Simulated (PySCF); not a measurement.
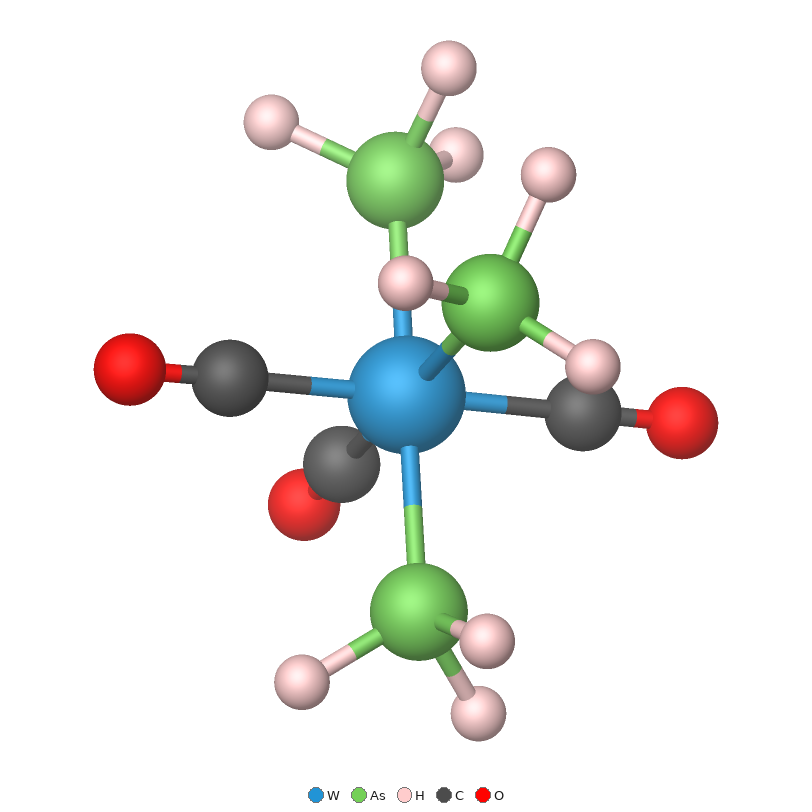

Figure drawn from computed geometries.

Rendered structure (ball-and-stick style). Every bond is drawn as one stick, whatever its order.

Charge 0, singlet.

### Count the atoms of each element.

C3H9As3O3W, 19 atoms: 3 carbon, 9 hydrogen, 3 arsenic, 3 oxygen and 1 tungsten.

### Give a SMILES string for it.

[O+]#[C-]->[W](<-[AsH3])(<-[AsH3])(<-[AsH3])(<-[C-]#[O+])<-[C-]#[O+]

### How many bonds of each kind are drawn?

9 As–H, 3 C–O, 3 C–W, 3 As–W.

Run time: the PBE0-D3(BJ)/def2-SVP geometry optimisation behind this (19 atoms in its input) took 4.2 min (wall time) on 2 threads of AMD EPYC 9R45, with a peak memory of 2.2 GiB. The host was shared with other jobs, which can slow a run.
